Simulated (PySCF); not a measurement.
**C$_{6}$H$_{4}$F$_{2}$O$_{2}$ (SMILES O=C1C=C(C(F)F)C(=O)C1): density, localisation and related maps**

The calculation's input:

```
{"job": {"kind": "nmr", "xc": "PBE0", "basis": "pcSseg-1"}, "charge": 0, "multiplicity": 1}
O     -2.418996     1.126026     1.364442
C     -1.550416     0.583734     0.740719
C     -0.090428     0.848375     0.849500
C      0.594218     0.084337    -0.008408
C      2.081171     0.028278    -0.202304
F      2.662367    -0.658819     0.813164
F      2.623091     1.268663    -0.179490
C     -0.321322    -0.780037    -0.810437
O      0.010734    -1.529471    -1.687154
C     -1.719133    -0.500689    -0.307218
H      0.313384     1.570158     1.538721
H      2.358290    -0.460486    -1.149274
H     -2.381697    -0.182243    -1.113906
H     -2.161943    -1.398298     0.129478
```

Launched as:

```sh
OMP_NUM_THREADS=1 python probes_run.py task.json out
```

Geometry: GFN2-xTB.

The calculation used PBE0/pcSseg-1, SCF density, gas phase, non-relativistic (PySCF).

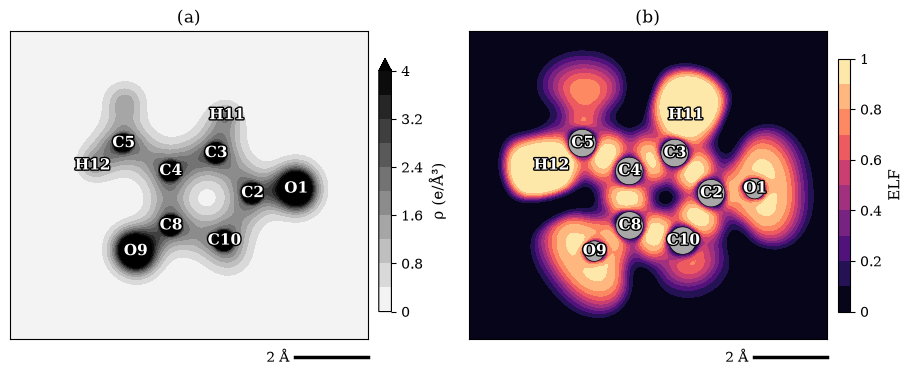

Figure 1. (a) electron density; (b) ELF on the plane of atoms C2, C10 and C8. Grey discs cover the atomic cores in the ELF map.

**Describe what can be read from this map.**

- The section cuts through O, C and H sites.
- C–O (1.20 Å): the density is about 3.4 e/Å³ at the midpoint; the ELF peaks at about 0.85 between the atoms (a multiple bond).
- C–C (1.34 Å): the density is about 2.3 e/Å³ at the midpoint; the ELF peaks at about 0.95 between the atoms (a multiple bond).
- C–H (1.08 Å): ρ is about 2.1 e/Å³ halfway; the ELF climbs to about 1 towards the hydrogen, as it does in any bond to H (a covalent bond by its length).
- C–C (1.49 Å): the density is about 1.8 e/Å³ at the midpoint; the ELF peaks at about 0.95 between the atoms; localised, covalent bonding.
- The ELF also peaks beside O9 and O1, away from the bonds: lone-pair regions.

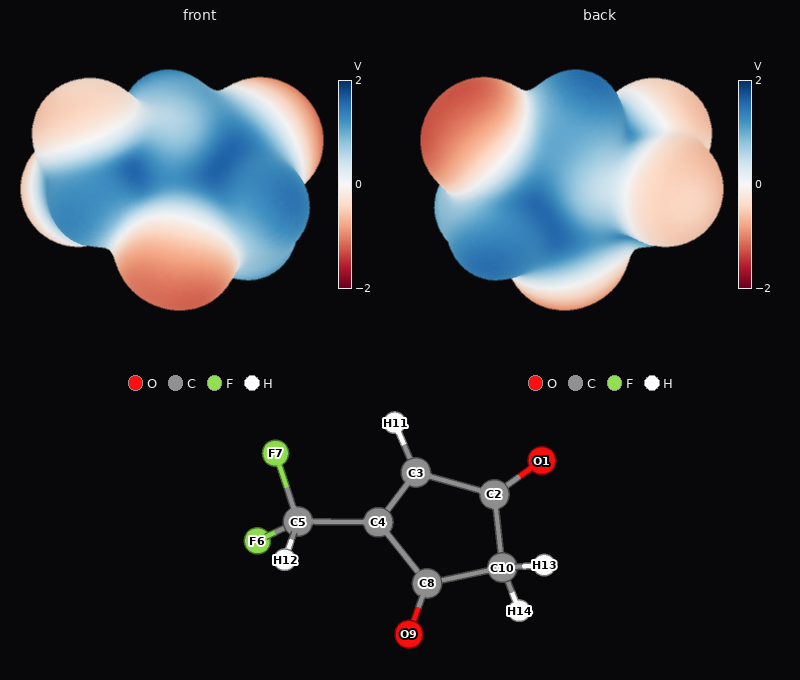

Figure 2. The molecular electrostatic potential painted on the density surface at 0.002 e/bohr³, seen from the front and from behind; the colour scale runs from red (negative) to blue (positive). The bare structure is drawn below in the same view.

**Where is the surface potential most negative and most positive?**

The most negative region (about −1.2 V) lies over O1, the most positive (about +1.6 V) over the C and H atoms. O1 is a likely acceptor of a hydrogen bond.

The PBE0/pcSseg-1 NMR shielding run behind this (14 atoms in its input) took 31 s of wall time on one thread of Arm Neoverse V2, with a peak memory of 0.83 GiB. The host was shared with other jobs.
